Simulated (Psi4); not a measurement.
**C2H4ClI (1-chloro-2-iodoethane): BLYP/def2-SVP (core potential)**

What is the vertical singlet–triplet gap of C2H4ClI (1-chloro-2-iodoethane) at BLYP/def2-SVP (core potential)? 

Program for the calculation: Psi4 1.11.

2 further runs of the same task are left out: 2 that didn't finish.

### 1 Starting point

C2H4ClI has 8 atoms, charge 0, and is taken as a singlet. SMILES: `ClCCI`. Geometry: relaxed at PBE0-D4/def2-TZVP. This is one conformer, not always the lowest.

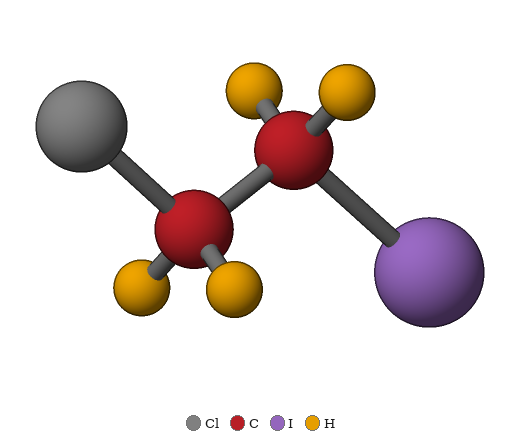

Viewed from a chosen angle; chlorine grey, carbon red, iodine purple, hydrogen amber.

### 2 Energy and gradient at BLYP/def2-SVP (core potential)

Contents of job.json:

```json
{
 "schema_name": "qcschema_input",
 "schema_version": 1,
 "molecule": {
  "schema_name": "qcschema_molecule",
  "schema_version": 2,
  "symbols": ["Cl", "C", "C", "I", "H", "H", "H", "H"],
  "geometry": [3.8225947, -1.5111195, -0.62965674, 1.30810622, 0.629241, 0.09006435, -1.16958929, -0.73848607, -0.12740534, -4.19936829, 1.80782539, 0.73109724, 1.63315801, 1.32851526, 1.99672242, 1.44097286, 2.19147759, -1.24100204, -1.32154217, -2.28656861, 1.21407345, -1.51433203, -1.42088507, -2.03389333],
  "molecular_charge": 0,
  "molecular_multiplicity": 1,
  "fix_symmetry": "c1"
 },
 "driver": "gradient",
 "model": {
  "method": "blyp",
  "basis": "def2-SVP"
 },
 "keywords": {
  "reference": "rks",
  "puream": true,
  "e_convergence": 1e-09,
  "d_convergence": 1e-08,
  "scf_type": "pk",
  "dft_radial_points": 99,
  "dft_spherical_points": 590,
  "scf_properties": ["QUADRUPOLE", "WIBERG_LOWDIN_INDICES", "DIPOLE"]
 }
}
```

Started as:

```sh
$ psi4 --qcschema job.json -n 1 --memory 2200MB
```

stdout:

```text
[...]
    !!!  WARNING: ECP capability is in beta. Please check occupations closely.  !!!
[...]
  Running in c1 symmetry.
[...]
  Nuclear repulsion =  225.845932677548660
[...]
  Multiplicity = 1
[...]
  Nalpha       = 29
  Nbeta        = 29
[...]
    Number of basis functions: 92
[...]
   @RKS iter   1:  -835.73776780516982   -2.37472e+00   9.63393e-03 ADIIS/DIIS
[...]
   @RKS iter  12:  -836.20035424380296   -3.41061e-12   5.59857e-09 DIIS
[...]
    Orbital Energies [Eh]
    ---------------------
    Doubly Occupied:
       1A   -100.694488     2A     -9.987936     3A     -9.978002
       4A     -9.161930     5A     -7.001431     6A     -6.989729
       7A     -6.989186     8A     -6.605795     9A     -4.675411
      10A     -4.659770    11A     -4.659367    12A     -1.810442
      13A     -1.805874    14A     -1.805510    15A     -1.792739
      16A     -1.792738    17A     -0.784470    18A     -0.697050
      19A     -0.611349    20A     -0.550652    21A     -0.444958
      22A     -0.394251    23A     -0.389117    24A     -0.355303
      25A     -0.314646    26A     -0.254129    27A     -0.250523
      28A     -0.224459    29A     -0.221831
[...]
  @RKS Final Energy:  -836.20035424380296
   => Energetics <=
    Nuclear Repulsion Energy =            225.8459326775486602
    One-Electron Energy =               -1707.8109018536047188
    Two-Electron Energy =                 708.4788575244166395
    DFT Exchange-Correlation Energy =     -62.7142425921636004
    Empirical Dispersion Energy =           0.0000000000000000
    VV10 Nonlocal Energy =                  0.0000000000000000
    Total Energy =                       -836.2003542438029626
[...]
 Multipole Moments:
 ------------------------------------------------------------------------------------
     Multipole            Electronic (a.u.)      Nuclear  (a.u.)        Total (a.u.)
 ------------------------------------------------------------------------------------
 L = 1.  Multiply by 2.5417464519 to convert [e a0] to [Debye]
 Dipole X            :        -82.4536968           82.4248274           -0.0288693
 Dipole Y            :         34.8408836          -34.8083816            0.0325019
 Dipole Z            :         14.1802871          -14.1699103            0.0103768
 Magnitude           :                                                    0.0446933
 L = 2.  Multiply by 1.3450342976 to convert [e a0^2] to [Debye ang]
 Quadrupole XX       :       -849.3182121          807.5373397          -41.7808724
 Quadrupole XY       :        305.5543592         -304.3091951            1.2451640
[...]
  -Total Gradient:
     Atom            X                  Y                   Z
    ------   -----------------  -----------------  -----------------
       1       -0.014730088960     0.011414258031     0.003916852487
       2        0.001246771564    -0.000144267934    -0.000114205101
       3       -0.003487670837     0.001028079664     0.000481276143
       4        0.016835418350    -0.011701885279    -0.004118267621
       5       -0.001283889950    -0.004909042406    -0.010175936511
       6       -0.000296048060    -0.009346406636     0.006471383293
       7        0.000356768756     0.009067659920    -0.006627241293
       8        0.001353641709     0.004591879888     0.010166514517
[...]
```

The result, in JSON:

```text
{
 "driver": "gradient",
 "model": {
  "method": "blyp",
  "basis": "def2-SVP"
 },
 "success": true,
 "return_result": [-0.014730088960220183, 0.011414258030664592, 0.003916852486748654, 0.0012467715640847102, -0.00014426793358321855, -0.00011420510104189971, -0.003487670836651302, 0.0010280796640240557, 0.00048127614334840876, 0.016835418350078152, -0.011701885279180937, -0.0041182676206689695, -0.0012838899502001302, -0.00490904240624887, -0.010175936510860156, -0.00029604806013558416, -0.009346406636144777, 0.0064713832930863024, 0.0003567687563384367, 0.009067659920056925, -0.006627241292691655, 0.0013536417089088162, 0.004591879887877209, 0.010166514516620179],
 "properties": {
  "calcinfo_nbasis": 92,
  "calcinfo_nmo": 92,
  "calcinfo_nalpha": 29,
  "calcinfo_nbeta": 29,
  "calcinfo_natom": 8,
  "nuclear_repulsion_energy": 225.84593267754866,
  "return_energy": -836.200354243803,
  "return_gradient": [-0.014730088960220183, 0.011414258030664592, 0.003916852486748654, 0.0012467715640847102, -0.00014426793358321855, -0.00011420510104189971, -0.003487670836651302, 0.0010280796640240557, 0.00048127614334840876, 0.016835418350078152, -0.011701885279180937, -0.0041182676206689695, -0.0012838899502001302, -0.00490904240624887, -0.010175936510860156, -0.00029604806013558416, -0.009346406636144777, 0.0064713832930863024, 0.0003567687563384367, 0.009067659920056925, -0.006627241292691655, 0.0013536417089088162, 0.004591879887877209, 0.010166514516620179],
  "scf_one_electron_energy": -1707.8109018536047,
  "scf_two_electron_energy": 708.4788575244166,
  "scf_xc_energy": -62.7142425921636,
  "scf_dipole_moment": [-0.028869331081097016, 0.03250194219218372, 0.010376831122615116],
  "scf_total_energy": -836.200354243803,
  "scf_total_gradient": [-0.014730088960220183, 0.011414258030664592, 0.003916852486748654, 0.0012467715640847102, -0.00014426793358321855, -0.00011420510104189971, -0.003487670836651302, 0.0010280796640240557, 0.00048127614334840876, 0.016835418350078152, -0.011701885279180937, -0.0041182676206689695, -0.0012838899502001302, -0.00490904240624887, -0.010175936510860156, -0.00029604806013558416, -0.009346406636144777, 0.0064713832930863024, 0.0003567687563384367, 0.009067659920056925, -0.006627241292691655, 0.0013536417089088162, 0.004591879887877209, 0.010166514516620179],
  "scf_iterations": 12
 }
}
```

Wall time 32 s (1 thread of Intel Xeon Platinum 8259CL at 2.50GHz (Skylake/Cascade Lake), shared host); peak memory 1.3 GiB.

### 3 The triplet at the same level

Contents of job.inp:

```
memory 2200 mb

molecule {
  0 3
  Cl     2.022830    -0.799650    -0.333200
  C      0.692220     0.332980     0.047660
  C     -0.618920    -0.390790    -0.067420
  I     -2.222210     0.956660     0.386880
  H      0.864230     0.703020     1.056620
  H      0.762530     1.159680    -0.656710
  H     -0.699330    -1.210000     0.642460
  H     -0.801350    -0.751900    -1.076290
  units angstrom
  symmetry c1
  no_reorient
  no_com
}

set reference uks
set puream true
set e_convergence 1e-09
set d_convergence 1e-06
set scf_type pk
set dft_radial_points 99
set dft_spherical_points 590
set maxiter 100
set soscf true
set soscf_start_convergence 0.001

e_tot, wfn = gradient('blyp/def2-SVP', return_wfn=True)
oeprop(wfn, 'QUADRUPOLE', 'WIBERG_LOWDIN_INDICES', 'MAYER_INDICES', title='BLYP')
print_variables()
```

Started as:

```sh
$ psi4 -i job.inp -o job.out -n 1
```

job.out:

```text
[...]
    !!!  WARNING: ECP capability is in beta. Please check occupations closely.  !!!
[...]
  Running in c1 symmetry.
[...]
  Nuclear repulsion =  225.845932541329546
[...]
  Multiplicity = 3
[...]
  Nalpha       = 30
  Nbeta        = 28
[...]
    Number of basis functions: 92
[...]
   @UKS iter   1:  -835.14456550626551   -1.74416e+00   1.20540e-02 ADIIS/DIIS
[...]
   @UKS iter  20:  -836.03419419355691   -8.95511e-10   8.26878e-08 SOKS, nmicro=conv
[...]
   @S^2 Observed:                2.002205696E+00
[...]
    Orbital Energies [Eh]
    ---------------------
    Alpha Occupied:
       1A   -100.687631     2A     -9.971089     3A     -9.912264
       4A     -9.155376     5A     -6.993979     6A     -6.984575
       7A     -6.982625     8A     -6.638181     9A     -4.707473
      10A     -4.695776    11A     -4.688530    12A     -1.843613
      13A     -1.841505    14A     -1.835607    15A     -1.826106
      16A     -1.825596    17A     -0.773729    18A     -0.698235
      19A     -0.622443    20A     -0.538624    21A     -0.429709
      22A     -0.386395    23A     -0.368291    24A     -0.342881
      25A     -0.310718    26A     -0.276176    27A     -0.251586
      28A     -0.248518    29A     -0.242950    30A     -0.065228
    Alpha Virtual:
[...]
  @UKS Final Energy:  -836.03419419355691
   => Energetics <=
    Nuclear Repulsion Energy =            225.8459325413295460
    One-Electron Energy =               -1707.5016041238434354
    Two-Electron Energy =                 708.3603446839761091
    DFT Exchange-Correlation Energy =     -62.7388672950192117
    Empirical Dispersion Energy =           0.0000000000000000
    VV10 Nonlocal Energy =                  0.0000000000000000
    Total Energy =                       -836.0341941935569139
[...]
  -Total Gradient:
     Atom            X                  Y                   Z
    ------   -----------------  -----------------  -----------------
       1       -0.028247715073     0.012049429057     0.004889810356
       2        0.010769976516     0.003687354036     0.000342191376
       3       -0.059930167586     0.041660199134     0.014667780274
       4        0.081546926340    -0.064980161327    -0.022159244334
       5       -0.001948316316    -0.002832501556    -0.006997753312
       6       -0.001246143350    -0.005983361508     0.004833801946
       7       -0.001135935772     0.011171825711    -0.008951468150
       8        0.000189488431     0.005224414484     0.013374246535
[...]
 Multipole Moments:
 ------------------------------------------------------------------------------------
     Multipole            Electronic (a.u.)      Nuclear  (a.u.)        Total (a.u.)
 ------------------------------------------------------------------------------------
 L = 1.  Multiply by 2.5417464519 to convert [e a0] to [Debye]
 Dipole X            :         39.2468024          -38.9307392            0.3160631
 Dipole Y            :        -18.6256534           18.6636722            0.0380188
 Dipole Z            :         -7.2937206            7.2851210           -0.0085996
 Magnitude           :                                                    0.3184576
 L = 2.  Multiply by 1.3450342976 to convert [e a0^2] to [Debye ang]
 Quadrupole XX       :       -758.4687662          716.5330345          -41.9357317
 Quadrupole XY       :        270.7289462         -267.3698109            3.3591353
[...]
```

Wall time 4.8 min (1 thread of Intel Xeon Platinum 8259CL at 2.50GHz (Skylake/Cascade Lake), shared host); peak memory 1.3 GiB.

### 4 Results

At BLYP/def2-SVP (core potential):

| quantity | value |
| --- | --- |
| singlet: total energy | -836.20035 Eh |
| singlet: dipole moment | 0.11 D |
| singlet: HOMO energy | -6.04 eV |
| singlet: LUMO energy | -1.66 eV |
| singlet: HOMO–LUMO gap | 4.38 eV |
| singlet: largest force on an atom | 1.075 eV/Å |
| triplet: total energy | -836.03419 Eh |
| triplet: dipole moment | 0.81 D |
| triplet: HOMO energy (highest over α and β) | -1.77 eV |
| triplet: ⟨S²⟩ | 2.002 |
| triplet: largest force on an atom | 5.482 eV/Å |
| vertical energy of the triplet above the singlet | 4.521 eV |

What this shows: At this shape the triplet lies 4.52 eV (436 kJ/mol) above the singlet. The largest force (singlet) is 1.08 eV/Å: the shape isn't a stationary point for this species at this level.
